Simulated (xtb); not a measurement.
# GFN1-xTB run of doublet CH3Al2I+

What is the solvation energy at fixed shape (GBSA, dmso) of doublet CH3Al2I+ at GFN1-xTB? 

Program for the calculation: xtb 6.7.1.

7 further runs of the same task are left out: 1 that didn't finish, 6 set aside as unsound or not needed.

## (1) The system as given

The species is CH3Al2I+ (7 atoms), meant as a doublet with charge +1. SMILES of the parent species: `[I][Al]1[CH2][AlH]1`. The shape was relaxed beforehand at GFN2-xTB.

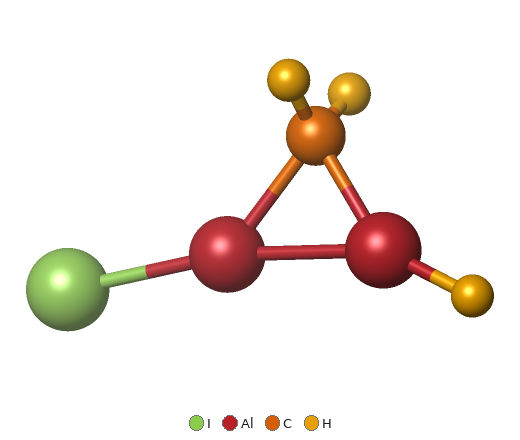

The structure, seen from a chosen angle (iodine green, aluminium red, carbon orange, hydrogen amber).

## (2) Energy and forces at GFN1-xTB

coord

```
$coord
     -4.561069430563     -5.094244318269      2.363382198311  i
     -1.730974012348     -1.855329329705      0.149210885074  al
      0.987215604218      0.849562284122      1.145844884297  c
      0.640802349408      1.051594793832     -2.661930580110  al
      0.538398090715      2.487814994439      2.365031929218  h
      2.812691040606      0.153770794213      1.897564708591  h
      1.428776569403      2.278516487780     -5.345462619551  h
$end
```

The run is started by

```
$ xtb coord --chrg 1 --uhf 1 --grad --gfn 1 --pop --wbo > xtb.out
```

The program printed, shortened:

```text
* xtb version 6.7.1
[...]
          :  # basis functions                  40          :
[...]
          :  # electrons                        19          :
[...]
          :  Hamiltonian                  GFN1-xTB          :
[...]
          :  net charge                          1          :
          :  unpaired electrons                  1          :
[...]
   *** convergence criteria satisfied after 12 iterations ***
[...]
         ::                     SUMMARY                     ::
         :::::::::::::::::::::::::::::::::::::::::::::::::::::
         :: total energy              -9.766108661088 Eh    ::
         :: gradient norm              0.034749445461 Eh/a0 ::
         :: HOMO-LUMO gap              1.841845120033 eV    ::
         ::.................................................::
         :: SCC energy                -9.816967972817 Eh    ::
         :: -> electrostatic           0.097192503716 Eh    ::
         :: repulsion energy           0.053169962375 Eh    ::
         :: dispersion energy         -0.002310650646 Eh    ::
         :: halogen bond corr.         0.000000000000 Eh    ::
         :: add. restraining           0.000000000000 Eh    ::
         :: total charge               1.000000000000 e     ::
         :::::::::::::::::::::::::::::::::::::::::::::::::::::
[...]
        10        1.0000           -0.5332037             -14.5092 (HOMO)
        11                         -0.4655171             -12.6674 (LUMO)
[...]
     #   Z sym  total        # sym  WBO       # sym  WBO       # sym  WBO
 ---------------------------------------------------------------------------
     1  53 i    1.667 --     2 al   1.384     3 c    0.210
     2  13 al   2.732 --     1 i    1.384     3 c    0.703     4 al   0.552
     3   6 c    3.819 --     4 al   0.937     5 h    0.893     6 h    0.888
                             2 al   0.703     1 i    0.210     7 h    0.187
     4  13 al   2.402 --     3 c    0.937     7 h    0.756     2 al   0.552
     5   1 h    0.980 --     3 c    0.893
     6   1 h    0.981 --     3 c    0.888
     7   1 h    0.975 --     4 al   0.756     3 c    0.187
 ---------------------------------------------------------------------------
[...]
          | TOTAL ENERGY               -9.766108661088 Eh   |
          | GRADIENT NORM               0.034749445461 Eh/α |
          | HOMO-LUMO GAP               1.841845120033 eV   |
           -------------------------------------------------
[...]
```

Standard error:

```text
normal termination of xtb
```

It took 0.029 s on 1 thread of Intel Xeon 6975P-C (Granite Rapids), shared host.

## (3) Energy and forces at GFN1-xTB (GBSA dmso)

struc.tmol

```
$coord
     -4.561069430563     -5.094244318269      2.363382198311  i
     -1.730974012348     -1.855329329705      0.149210885074  al
      0.987215604218      0.849562284122      1.145844884297  c
      0.640802349408      1.051594793832     -2.661930580110  al
      0.538398090715      2.487814994439      2.365031929218  h
      2.812691040606      0.153770794213      1.897564708591  h
      1.428776569403      2.278516487780     -5.345462619551  h
$end
```

The run is started by

```
$ xtb struc.tmol --grad --gfn 1 --gbsa dmso --pop --wbo -c 1 -u 1 --parallel 1 > run.log
```

The program printed, shortened:

```text
* xtb version 6.7.1
[...]
      * Solvation model:               GBSA
        Solvent                        dmso
[...]
        Solvent mass                       7.8130E+01 g/mol
[...]
          :  # basis functions                  40          :
[...]
          :  # electrons                        19          :
[...]
          :  Hamiltonian                  GFN1-xTB          :
[...]
          :  net charge                          1          :
          :  unpaired electrons                  1          :
[...]
   *** convergence criteria satisfied after 11 iterations ***
[...]
         ::                     SUMMARY                     ::
         :::::::::::::::::::::::::::::::::::::::::::::::::::::
         :: total energy              -9.849884178642 Eh    ::
         :: total w/o Gsasa/hb        -9.832977029855 Eh    ::
         :: gradient norm              0.031453350731 Eh/a0 ::
         :: HOMO-LUMO gap              1.844346768440 eV    ::
         ::.................................................::
         :: SCC energy                -9.900743490371 Eh    ::
         :: -> electrostatic           0.098501898937 Eh    ::
         :: -> Gsolv                  -0.084240036104 Eh    ::
         ::    -> Gelec               -0.067332887317 Eh    ::
         ::    -> Gsasa               -0.020789102991 Eh    ::
         ::    -> Ghb                 -0.000338233058 Eh    ::
         ::    -> Gshift               0.004220187262 Eh    ::
         :: repulsion energy           0.053169962375 Eh    ::
         :: dispersion energy         -0.002310650646 Eh    ::
         :: halogen bond corr.         0.000000000000 Eh    ::
[...]
        10        1.0000           -0.4002961             -10.8926 (HOMO)
        11                         -0.3325176              -9.0483 (LUMO)
[...]
          | TOTAL ENERGY               -9.849884178642 Eh   |
          | GRADIENT NORM               0.031453350731 Eh/α |
          | HOMO-LUMO GAP               1.844346768440 eV   |
           -------------------------------------------------
[...]
```

Standard error:

```text
normal termination of xtb
```

It took 0.029 s on 1 thread of Intel Xeon 6975P-C (Granite Rapids), shared host.

## (4) Results

At GFN1-xTB:

| quantity | value |
| --- | --- |
| gas phase: total energy | -9.76611 Eh |
| gas phase: HOMO energy (partly filled) | -14.51 eV |
| gas phase: LUMO energy | -12.67 eV |
| gas phase: dispersion energy | -6.07 kJ/mol |
| gas phase: largest force on an atom | 1.262 eV/Å |
| GBSA, dmso: total energy | -9.84988 Eh |
| GBSA, dmso: HOMO energy (partly filled) | -10.89 eV |
| GBSA, dmso: LUMO energy | -9.05 eV |
| GBSA, dmso: dispersion energy | -6.07 kJ/mol |
| GBSA, dmso: solvent term in the energy | -221.2 kJ/mol |
| GBSA, dmso: largest force on an atom | 1.101 eV/Å |
| energy change from gas to solvent at fixed shape | -2.280 eV |

The solvent model (GBSA, dmso) lowers the energy by 2.28 eV (−53 kcal/mol) at the same shape.
